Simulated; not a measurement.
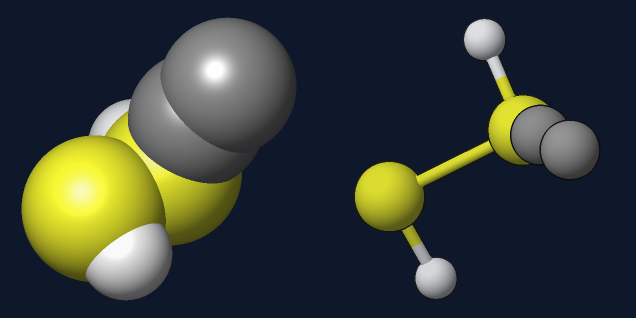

Both panels show the same species. Colours: carbon grey, sulfur yellow, hydrogen white.

Computed geometry: PBE0-D4/def2-TZVP optimisation. No frequency run is at hand to confirm it as a minimum.

Give the formula.

Answer. C2H2S2, 6 atoms: 2 carbon, 2 hydrogen and 2 sulfur.

How many atoms are distinct by symmetry?

Answer. 6: 1 C, 1 C, 1 S, 1 S, 1 H, 1 H.

More results for the same structure follow; atom numbers are the same in all pictures, views and colours differ.

## Geometry

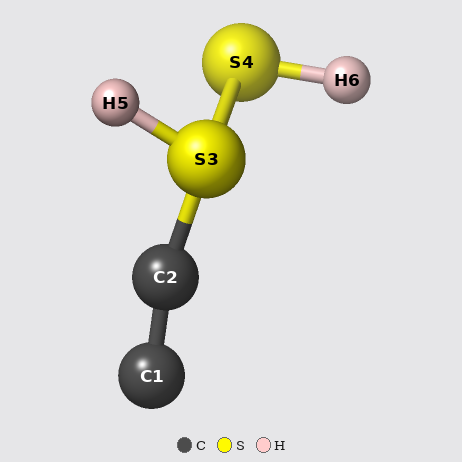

Numbered structure. No frequency run is at hand to confirm it as a minimum.

Describe the coordination of atom 3.

Answer. S3 has 3 neighbours (C2 at 1.62, S4 at 2.13, H5 at 1.36 Å); the arrangement is trigonal pyramidal.

What is the geometry at S4?

Answer. S4 has 2 neighbours (S3 at 2.13, H6 at 1.34 Å); the arrangement is bent.

## Dipole moment

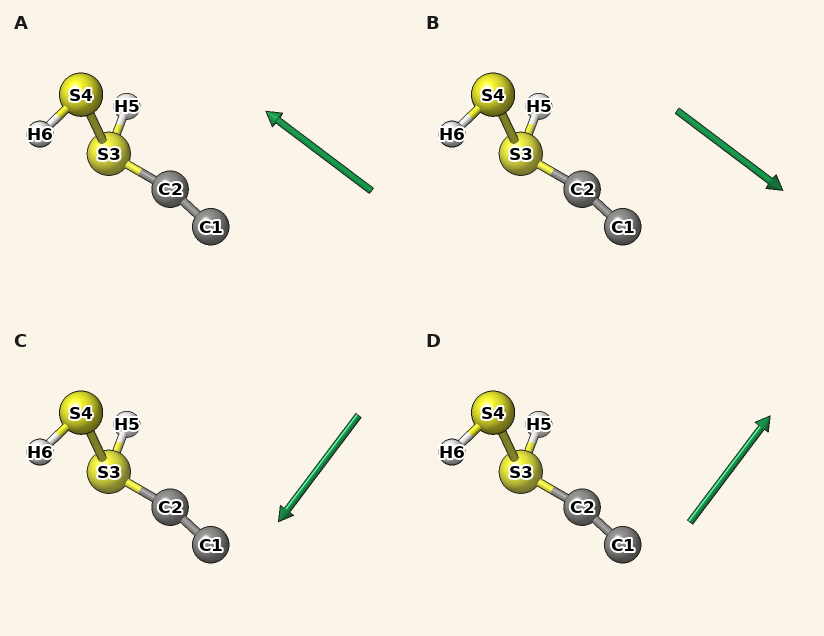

The same molecule four times, each with an arrow. No frequency run is at hand to confirm it as a minimum. Level of theory: RKS PBE0-D4/def2-TZVP.

Which arrow points along the dipole moment, from the negative to the positive end?

Answer. A. The dipole moment is 6.47 D; it points from the side of C1 to the side of S4, H6 (the outermost atoms at the two ends).

## Charges

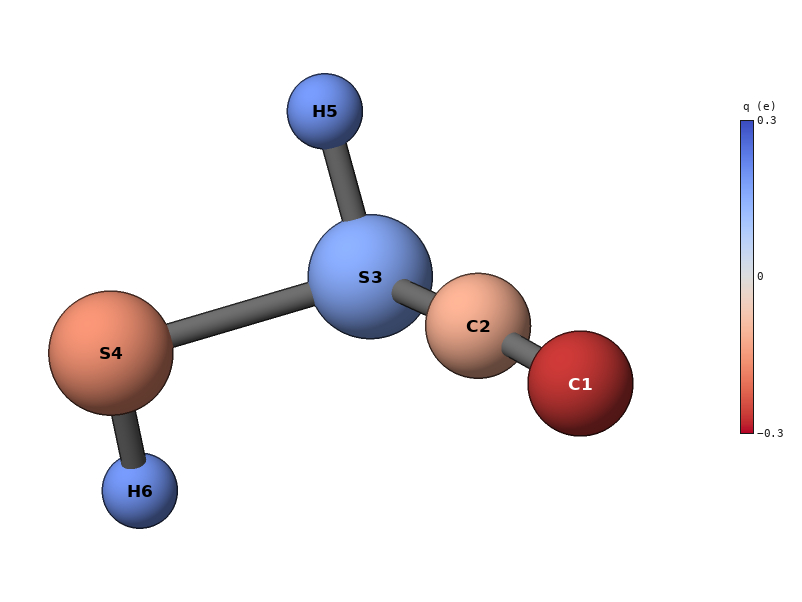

Atoms are coloured by their Mulliken charges. No frequency run is at hand to confirm it as a minimum. Level of theory: RKS PBE0-D4/def2-TZVP.

Which atom carries the highest charge (most positive or least negative)?

Answer. H5, H6 (0.19 e).

And the lowest?

Answer. C1 (−0.27 e).

List the Mulliken charges.

```
atom  value (e)
  C1      −0.27
  C2      −0.11
  S3       0.16
  S4      −0.16
  H5       0.19
  H6       0.19
```

## Electronic properties

No frequency run is at hand to confirm it as a minimum. Properties computed with RKS PBE0-D4/def2-TZVPP.

Estimate the HOMO–LUMO gap.

Answer. 4.40 eV.

Give the HOMO energy (Kohn–Sham orbital) at this level.

Answer. −7.34 eV.

Mulliken values depend strongly on the basis set and can even reverse the polarity of a bond.

Wall time of the runs with 6 atoms in the input: PBE0-D4/def2-TZVPP, 2.8 s; PBE0-D4/def2-TZVP, 29 s. They ran on 2 threads of Arm Neoverse V1. Launch command: `dft run in.yaml --threads 2 --pin off --events-out ev --progress --plain --max-ram 4352MiB`. Each time covers all that its run computed. The hosts were shared with other jobs. The program was a development build.
